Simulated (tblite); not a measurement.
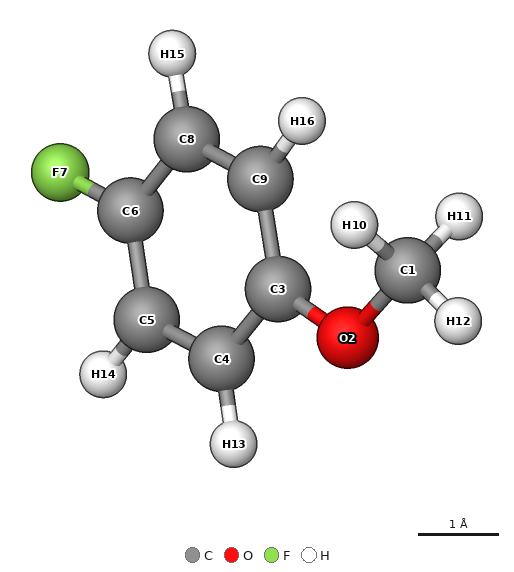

This is the input geometry for a relaxation of C$_{7}$H$_{7}$FO. A ball-and-stick model, seen from a free direction.

These are results of tblite 0.8.0, GFN2-xTB geometry optimisation, gas phase, not measurements.

```xyz
16

C     2.7129    0.1777    0.0790
O     1.7007   -0.6398   -0.5168
C     0.4120   -0.3249   -0.2418
C    -0.5392   -1.1572   -0.8554
C    -1.9062   -0.9513   -0.6556
C    -2.3309    0.1122    0.1226
F    -3.6353    0.3277    0.3017
C    -1.3991    0.9651    0.7346
C    -0.0312    0.7409    0.5467
H     2.6520    0.1402    1.1776
H     2.6257    1.2091   -0.2848
H     3.6769   -0.2119   -0.2227
H    -0.2065   -1.9936   -1.4529
H    -2.6329   -1.6021   -1.1306
H    -1.7614    1.7932    1.3442
H     0.6551    1.4235    1.0428
```

### What does the optimiser find from here?

The atom that moves furthest after the best rigid fit is H12 (0.051 Å). Largest moves by element: H 0.051 Å, O 0.030 Å, C 0.025 Å, F 0.007 Å. Some distances before and after: C1–O2 1.431 → 1.408 Å, C4–C5 1.397 → 1.378 Å, C6–F7 1.334 → 1.352 Å, C3–C4 1.405 → 1.397 Å. Among the angles between lasting bonds that change: O2–C1–H12 108.0° → 105.7°. After 13 geometry steps the energy has fallen by 6.26 kJ/mol.

Final geometry:

```xyz
16

C     2.6974    0.1835    0.0830
O     1.6974   -0.6225   -0.4928
C     0.3945   -0.3216   -0.2447
C    -0.5466   -1.1624   -0.8444
C    -1.8962   -0.9499   -0.6637
C    -2.3060    0.1134    0.1231
F    -3.6288    0.3297    0.3038
C    -1.3967    0.9567    0.7272
C    -0.0410    0.7384    0.5443
H     2.6513    0.1609    1.1765
H     2.6279    1.2197   -0.2633
H     3.6438   -0.2426   -0.2460
H    -0.1901   -1.9797   -1.4505
H    -2.6293   -1.5940   -1.1225
H    -1.7451    1.7763    1.3355
H     0.6598    1.4032    1.0229
```

The end point in the same view:

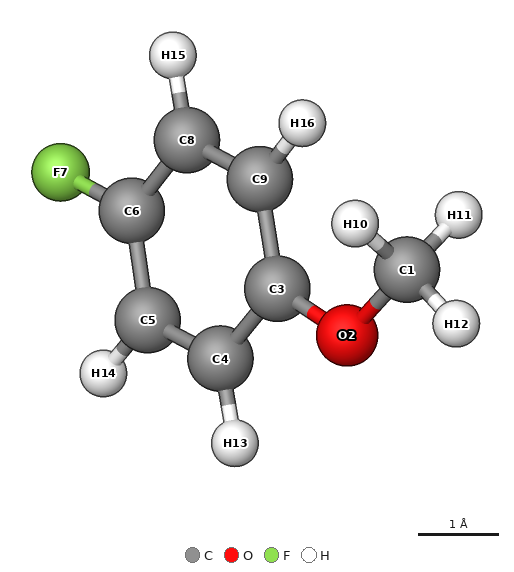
